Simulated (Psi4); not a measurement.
## Single-point calculation of CH6NPSi (charge +1)

- system: CH6NPSi, charge +1, multiplicity 2
- method: MP2/def2-SVPD, UHF (Psi4 1.11)

The geometry was optimised with mp2/def2-SVPD.

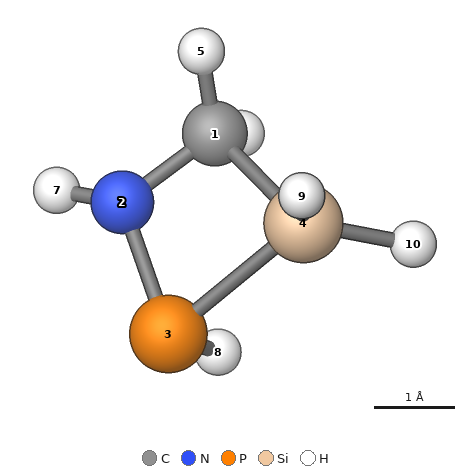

*The input geometry (ball-and-stick view, seen at a tilt; atoms are numbered from 1 in the order of the input).*

Input (ch6npsi.py)
```python
import psi4

psi4.set_memory(1600000000)
psi4.set_num_threads(1)
psi4.set_output_file('run.log', False)

molecule = psi4.geometry("""
1 2
C
N 1 1.477116
P 2 1.776917 1 108.18509
Si 1 1.918745 2 91.34043 3 -30.26406
H 1 1.100681 2 112.68182 3 -152.56738
H 1 1.107725 5 108.94117 2 126.57914
H 2 1.019073 1 117.71109 5 69.86501
H 3 1.44198 2 100.45882 7 76.22079
H 4 1.481765 1 113.29133 5 29.60221
H 4 1.483486 9 110.43697 1 136.25275
units angstrom
symmetry c1
""")

options = {'basis': 'def2-SVPD', 'reference': 'uhf', 'num_frozen_docc': 12}
psi4.set_options(options)

energy_value = psi4.energy("mp2")
print(f'mp2 energy: {energy_value:.10f} Eh')
for k, v in sorted(psi4.core.scalar_variables().items()):
    print(f'{k:45s} {v:18.10f}')
```

Run on 1 thread of Intel Xeon @ 2.50GHz (Skylake/Cascade Lake), 160 GiB of memory available, shared host.

Run as:
```bash
python ch6npsi.py
```

What the program printed
```
h
    h
    h

    -----------------------------------------------------------------------

    Memory:     1.5 GiB
    Threads:    1
                ecpint, einsums, f̶o̶r̶t̶e̶, gauxc, gcp, g̶d̶m̶a̶, geometric, g̶p̶u̶_̶d̶f̶c̶c̶,
                i̶n̶t̶e̶g̶r̶a̶t̶o̶r̶x̶x̶, i̶p̶i̶, libefp, m̶d̶i̶, m̶p̶2̶d̶, m̶r̶c̶c̶, ooo,
                o̶p̶e̶n̶f̶e̶r̶m̶i̶o̶n̶p̶s̶i̶4̶, pcmsolver, p̶s̶i̶4̶f̶o̶c̶k̶c̶i̶, p̶s̶i̶x̶a̶s̶,
                p̶y̶e̶i̶n̶s̶u̶m̶s̶, r̶e̶s̶p̶, s̶i̶m̶i̶n̶t̶, s̶n̶s̶m̶p̶2̶,
                v̶2̶r̶d̶m̶_̶c̶a̶s̶s̶c̶f̶

    SCF Algorithm Type (re)set to DF.

   => Loading Basis Set <=

    Name: DEF2-SVPD
    Role: ORBITAL
    Keyword: BASIS

         ---------------------------------------------------------
                                   SCF
                              UHF Reference
                        1 Threads,   1525 MiB Core
         ---------------------------------------------------------

  ==> Geometry <==

    Molecular point group: c1
    Full point group: C1

    Geometry (in Angstrom), charge = 1, multiplicity = 2:

       Center              X                  Y                   Z               Mass
    ------------   -----------------  -----------------  -----------------  -----------------
         C           -0.304377261775     1.137744596474    -0.921533024549    12.000000000000
         N           -0.304377261775     1.137744596474     0.555582975451    14.003074004430
         P           -0.304377261775    -0.550421259354     1.110136911608    30.973761998420
         SI           0.662378619398    -0.519044707362    -0.966417809695    27.976926534650
         H            0.163494115158     2.039103611083    -1.345970258060     1.007825032230
         H           -1.314908343989     1.017222150373    -1.358975532190     1.007825032230
         H           -0.913102008684     1.803626892317     1.029465587404     1.007825032230
         H           -1.544704390390    -1.013604760741     0.538861165173     1.007825032230
         H            2.132607961201    -0.340999266566    -0.917909885227     1.007825032230
         H            0.296978694694    -1.535725201330    -1.983066411920     1.007825032230

  Running in c1 symmetry.

  Rotational constants: A =      0.21760  B =      0.15299  C =      0.09950 [cm^-1]
  Rotational constants: A =   6523.44258  B =   4586.64360  C =   2983.00299 [MHz]
  Nuclear repulsion =  220.065661697186869

  Charge       = 1
  Multiplicity = 2
  Electrons    = 47
  Nalpha       = 24
  Nbeta        = 23

  ==> Algorithm <==

  SCF Algorithm Type is DF.
  DIIS enabled.
  MOM disabled.
  Fractional occupation disabled.
  Guess Type is SAD.
  Energy threshold   = 1.00e-08
  Density threshold  = 1.00e-08
  Integral threshold = 1.00e-12

  ==> Primary Basis <==

  Basis Set: DEF2-SVPD
    Blend: DEF2-SVPD
    Number of shells: 60
    Number of basis functions: 136
    Number of Cartesian functions: 144
    Spherical Harmonics?: true
    Max angular momentum: 2

   => Loading Basis Set <=

    Name: (DEF2-SVPD AUX)
    Role: JKFIT
    Keyword: DF_BASIS_SCF

  ==> Integral Setup <==

  DFHelper Memory: AOs need 0.077 GiB; user supplied 1.118 GiB.
  SCF_SUBTYPE=INCORE selected. In-core MEM_DF algorithm will be used.
  Using in-core AOs.

  ==> MemDFJK: Density-Fitted J/K Matrices <==

    J tasked:                   Yes
    K tasked:                   Yes
    wK tasked:                   No
    Memory [MiB]:              1144
    Algorithm:                 Core
    Schwarz Cutoff:           1E-12
    Mask sparsity (%):       0.3028
    Fitting Condition:        1E-10

   => Auxiliary Basis Set <=

  Basis Set: (DEF2-SVPD AUX)
    Blend: DEF2-UNIVERSAL-JKFIT
    Number of shells: 162
    Number of basis functions: 516
    Number of Cartesian functions: 612
    Spherical Harmonics?: true
    Max angular momentum: 4

  Minimum eigenvalue in the overlap matrix is 2.7632822766E-04.
  Reciprocal condition number of the overlap matrix is 2.8063231343E-05.
    Using symmetric orthogonalization.

  ==> Pre-Iterations <==

  SCF Guess: Superposition of Atomic Densities via on-the-fly atomic UHF (no occupation information).

   -------------------------
    Irrep   Nso     Nmo
   -------------------------
     A        136     136
   -------------------------
    Total     136     136
   -------------------------

  ==> Iterations <==

                           Total Energy        Delta E     RMS |[F,P]|

   @DF-UHF iter SAD:  -724.71196351644016   -7.24712e+02   0.00000e+00
   @DF-UHF iter   1:  -724.77612095824952   -6.41574e-02   2.59808e-03 ADIIS/DIIS
   @DF-UHF iter   2:  -724.85960846026092   -8.34875e-02   1.42193e-03 ADIIS/DIIS
   @DF-UHF iter   3:  -724.88124803486267   -2.16396e-02   4.88516e-04 ADIIS/DIIS
   @DF-UHF iter   4:  -724.88548238206693   -4.23435e-03   1.47845e-04 ADIIS/DIIS
   @DF-UHF iter   5:  -724.88619441934702   -7.12037e-04   8.19346e-05 DIIS
   @DF-UHF iter   6:  -724.88669951278462   -5.05093e-04   6.00964e-05 DIIS
   @DF-UHF iter   7:  -724.88704865257262   -3.49140e-04   5.59480e-05 DIIS
   @DF-UHF iter   8:  -724.88739183275072   -3.43180e-04   5.11446e-05 DIIS
   @DF-UHF iter   9:  -724.88821043770622   -8.18605e-04   3.23091e-05 DIIS
   @DF-UHF iter  10:  -724.88854804641301   -3.37609e-04   1.91379e-05 DIIS
   @DF-UHF iter  11:  -724.88854670965043    1.33676e-06   1.50850e-05 DIIS
   @DF-UHF iter  12:  -724.88858572135246   -3.90117e-05   1.45941e-05 DIIS
   @DF-UHF iter  13:  -724.88859463048959   -8.90914e-06   5.43000e-06 DIIS
   @DF-UHF iter  14:  -724.88859936922063   -4.73873e-06   5.09327e-06 DIIS
   @DF-UHF iter  15:  -724.88860119492369   -1.82570e-06   9.16324e-07 DIIS
   @DF-UHF iter  16:  -724.88860126748386   -7.25602e-08   3.85191e-07 DIIS
   @DF-UHF iter  17:  -724.88860127486453   -7.38066e-09   2.57844e-07 DIIS
   @DF-UHF iter  18:  -724.88860127776502   -2.90049e-09   8.52717e-08 DIIS
   @DF-UHF iter  19:  -724.88860127815747   -3.92447e-10   3.73426e-08 DIIS
   @DF-UHF iter  20:  -724.88860127822738   -6.99174e-11   1.70077e-08 DIIS
   @DF-UHF iter  21:  -724.88860127824273   -1.53477e-11   7.60169e-09 DIIS
  Energy and wave function converged.

  ==> Post-Iterations <==

   @Spin Contamination Metric:   1.372395183E-02
   @S^2 Expected:                7.500000000E-01
   @S^2 Observed:                7.637239518E-01
   @S   Expected:                5.000000000E-01
   @S   Observed:                5.000000000E-01

    Orbital Energies [Eh]
    ---------------------

    Alpha Occupied:

       1A    -80.229374     2A    -68.985944     3A    -15.783401
       4A    -11.459351     5A     -7.790249     6A     -6.352724
       7A     -5.698098     8A     -5.685869     9A     -5.684822
      10A     -4.464942    11A     -4.461367    12A     -4.461220
      13A     -1.393472    14A     -1.102847    15A     -1.068798
      16A     -0.893476    17A     -0.848673    18A     -0.806895
      19A     -0.777790    20A     -0.696112    21A     -0.668903
      22A     -0.651826    23A     -0.635066    24A     -0.592834

    Alpha Virtual:

      25A     -0.115038    26A     -0.081983    27A     -0.067211
      28A     -0.029391    29A     -0.025579    30A     -0.016101
      31A      0.006329    32A      0.014250    33A      0.023186
      34A      0.034457    35A      0.045646    36A      0.053541
      37A      0.069039    38A      0.073459    39A      0.091629
      40A      0.100949    41A      0.126098    42A      0.132118
      43A      0.139181    44A      0.165388    45A      0.169379
      46A      0.190047    47A      0.193512    48A      0.207062
      49A      0.211710    50A      0.223183    51A      0.236511
      52A      0.245836    53A      0.256564    54A      0.259237
      55A      0.269081    56A      0.281830    57A      0.293523
      58A      0.314969    59A      0.330623    60A      0.337428
      61A      0.341195    62A      0.362175    63A      0.364896
      64A      0.374511    65A      0.377502    66A      0.389994
      67A      0.399395    68A      0.425441    69A      0.431203
      70A      0.455837    71A      0.465066    72A      0.466483
      73A      0.517305    74A      0.535138    75A      0.544487
      76A      0.571720    77A      0.594672    78A      0.614859
      79A      0.642605    80A      0.663972    81A      0.688628
      82A      0.708369    83A      0.725796    84A      0.757973
      85A      0.769126    86A      0.805810    87A      0.826989
      88A      0.836437    89A      0.871908    90A      0.890189
      91A      0.931279    92A      0.963615    93A      0.973900
      94A      1.009308    95A      1.019717    96A      1.032788
      97A      1.086140    98A      1.122701    99A      1.167646
     100A      1.174118   101A      1.217619   102A      1.222506
     103A      1.273246   104A      1.346231   105A      1.439707
     106A      1.562711   107A      1.606730   108A      1.650720
     109A      1.690295   110A      1.771775   111A      1.795985
     112A      1.823522   113A      1.841717   114A      1.856677
     115A      1.936169   116A      1.981879   117A      1.995040
     118A      2.036407   119A      2.055429   120A      2.098561
     121A      2.117300   122A      2.201420   123A      2.217249
     124A      2.300993   125A      2.339053   126A      2.347564
     127A      2.392154   128A      2.406972   129A      2.559045
     130A      2.786639   131A      2.816028   132A      2.857641
     133A      3.023641   134A      3.227638   135A      3.283525
     136A      3.566844

    Beta Occupied:

       1A    -80.222182     2A    -68.985344     3A    -15.781480
       4A    -11.456510     5A     -7.780421     6A     -6.352006
       7A     -5.681572     8A     -5.681132     9A     -5.670528
      10A     -4.462017    11A     -4.460966    12A     -4.460381
      13A     -1.382886    14A     -1.078873    15A     -1.033361
      16A     -0.868399    17A     -0.844202    18A     -0.788253
      19A     -0.760837    20A     -0.670288    21A     -0.655828
      22A     -0.632293    23A     -0.582158

    Beta Virtual:

      24A     -0.257599    25A     -0.088321    26A     -0.070654
      27A     -0.057109    28A     -0.018004    29A     -0.012951
      30A     -0.010162    31A      0.017194    32A      0.019253
      33A      0.037017    34A      0.043043    35A      0.048685
      36A      0.059741    37A      0.074004    38A      0.080507
      39A      0.094580    40A      0.103734    41A      0.128429
      42A      0.142396    43A      0.145941    44A      0.167921
      45A      0.175103    46A      0.198120    47A      0.201523
      48A      0.210087    49A      0.219630    50A      0.227738
      51A      0.240011    52A      0.250384    53A      0.260539
      54A      0.262081    55A      0.270781    56A      0.286539
      57A      0.295963    58A      0.318049    59A      0.335179
      60A      0.340992    61A      0.346060    62A      0.365441
      63A      0.367510    64A      0.377665    65A      0.380855
      66A      0.393040    67A      0.405436    68A      0.428476
      69A      0.434961    70A      0.459469    71A      0.467177
      72A      0.474118    73A      0.520108    74A      0.540632
      75A      0.548376    76A      0.575793    77A      0.605822
      78A      0.635590    79A      0.647933    80A      0.677882
      81A      0.699075    82A      0.728306    83A      0.744649
      84A      0.764782    85A      0.778698    86A      0.809724
      87A      0.834059    88A      0.848196    89A      0.885500
      90A      0.895932    91A      0.937280    92A      0.969045
      93A      0.983687    94A      1.018774    95A      1.023653
      96A      1.045476    97A      1.089509    98A      1.132245
      99A      1.175627   100A      1.180409   101A      1.224116
     102A      1.232855   103A      1.279120   104A      1.350179
     105A      1.444787   106A      1.564076   107A      1.608993
     108A      1.653397   109A      1.692173   110A      1.774969
     111A      1.799475   112A      1.825047   113A      1.845505
     114A      1.861254   115A      1.938822   116A      1.983668
     117A      1.996692   118A      2.038435   119A      2.056450
     120A      2.101200   121A      2.119842   122A      2.205939
     123A      2.220280   124A      2.304789   125A      2.341914
     126A      2.349175   127A      2.393746   128A      2.409618
     129A      2.562179   130A      2.789506   131A      2.818205
     132A      2.861528   133A      3.026593   134A      3.230125
     135A      3.286706   136A      3.568817

    Final Occupation by Irrep:
              A
    DOCC [    23 ]
    SOCC [     1 ]
    NA   [    24 ]
    NB   [    23 ]

  @DF-UHF Final Energy:  -724.88860127824273

   => Energetics <=

    Nuclear Repulsion Energy =            220.0656616971868687
    One-Electron Energy =               -1428.4225544816156344
    Two-Electron Energy =                 483.4682915061860058
    Total Energy =                       -724.8886012782427315

  UHF NO Occupations:
  HONO-2 :   22  A 1.9990838
  HONO-1 :   23  A 1.9948612
  HONO-0 :   24  A 1.0000000
  LUNO+0 :   25  A 0.0051388
  LUNO+1 :   26  A 0.0009162
  LUNO+2 :   27  A 0.0003609
  LUNO+3 :   28  A 0.0002282

Computation Completed

Properties will be evaluated at   0.000000,   0.000000,   0.000000 [a0]

Properties computed using the SCF density matrix

 Multipole Moments:

 ------------------------------------------------------------------------------------
     Multipole            Electronic (a.u.)      Nuclear  (a.u.)        Total (a.u.)
 ------------------------------------------------------------------------------------

 L = 1.  Multiply by 2.5417464519 to convert [e a0] to [Debye]
 Dipole X            :          0.2220832           -0.8104972           -0.5884140
 Dipole Y            :         -2.6989351            2.3382685           -0.3606666
 Dipole Z            :          5.1235885           -4.8292108            0.2943777
 Magnitude           :                                                    0.7503131

 ------------------------------------------------------------------------------------

	total time  =          4 seconds =       0.07 minutes

  //>>>>>>>>>>>>>>>>>>>>>>>>>>>>>>>>>>>//
  //               DFMP2               //
  //<<<<<<<<<<<<<<<<<<<<<<<<<<<<<<<<<<<//

   => Loading Basis Set <=

    Name: (DEF2-SVPD AUX)
    Role: RIFIT
    Keyword: DF_BASIS_MP2

	 --------------------------------------------------------
	                          DF-MP2
	      2nd-Order Density-Fitted Moller-Plesset Theory
	              UMP2 Wavefunction,   1 Threads

	 --------------------------------------------------------

	 --------------------------------------------------------
	                 NBF =   136, NAUX =   422
	 --------------------------------------------------------
	   CLASS    FOCC     OCC    AOCC    AVIR     VIR    FVIR
	   ALPHA      12      24      12     112     112       0
	    BETA      12      23      11     113     113       0
	 --------------------------------------------------------

	-----------------------------------------------------------
	 ==================> DF-MP2 Energies <====================
	-----------------------------------------------------------
	 Reference Energy          =    -724.8886012782427315 [Eh]
	 Singles Energy            =      -0.0000000000000000 [Eh]
	 Same-Spin Energy          =      -0.1206027477739738 [Eh]
	 Opposite-Spin Energy      =      -0.4027111122630582 [Eh]
	 Correlation Energy        =      -0.5233138600370320 [Eh]
	 Total Energy              =    -725.4119151382797099 [Eh]
	-----------------------------------------------------------
	 ================> DF-SCS-MP2 Energies <==================
	-----------------------------------------------------------
	 SCS Same-Spin Scale       =       0.3333333333333333 [-]
	 SCS Opposite-Spin Scale   =       1.2000000000000000 [-]
	 SCS Same-Spin Energy      =      -0.0402009159246579 [Eh]
	 SCS Opposite-Spin Energy  =      -0.4832533347156698 [Eh]
	 SCS Correlation Energy    =      -0.5234542506403277 [Eh]
	 SCS Total Energy          =    -725.4120555288831156 [Eh]
	-----------------------------------------------------------

	total time  =          0 seconds =       0.00 minutes
```

Standard output
```
mp2 energy: -725.4119151383 Eh
CURRENT CORRELATION ENERGY                         -0.5233138600
CURRENT ENERGY                                   -725.4119151383
CURRENT REFERENCE ENERGY                         -724.8886012782
CUSTOM SCS-MP2 CORRELATION ENERGY                  -0.5234542506
CUSTOM SCS-MP2 TOTAL ENERGY                      -725.4120555289
DD SOLVATION ENERGY                                 0.0000000000
HF KINETIC ENERGY                                 723.8061402604
HF POTENTIAL ENERGY                             -1448.6947415386
HF TOTAL ENERGY                                  -724.8886012782
HF VIRIAL RATIO                                     2.0014955123
MP2 CORRELATION ENERGY                             -0.5233138600
MP2 DOUBLES ENERGY                                 -0.5233138600
MP2 OPPOSITE-SPIN CORRELATION ENERGY               -0.4027111123
MP2 SAME-SPIN CORRELATION ENERGY                   -0.1206027478
MP2 SINGLES ENERGY                                 -0.0000000000
MP2 TOTAL ENERGY                                 -725.4119151383
NUCLEAR REPULSION ENERGY                          220.0656616972
ONE-ELECTRON ENERGY                             -1428.4225544816
PCM POLARIZATION ENERGY                             0.0000000000
PE ENERGY                                           0.0000000000
SCF ITERATION ENERGY                             -724.8886012782
SCF ITERATIONS                                     21.0000000000
SCF TOTAL ENERGY                                 -724.8886012782
SCS-MP2 CORRELATION ENERGY                         -0.5234542506
SCS-MP2 TOTAL ENERGY                             -725.4120555289
TWO-ELECTRON ENERGY                               483.4682915062
```

Key numbers

```csv
quantity,value
outcome,converged
total energy,−725.411915 hartree
SCF energy,−724.888601 hartree
MP2 energy,−725.411915 hartree
correlation energy,−0.523314 hartree
basis functions,136
⟨S²⟩,0.764
wall time,5.7 s
peak memory,0.27 GiB
```
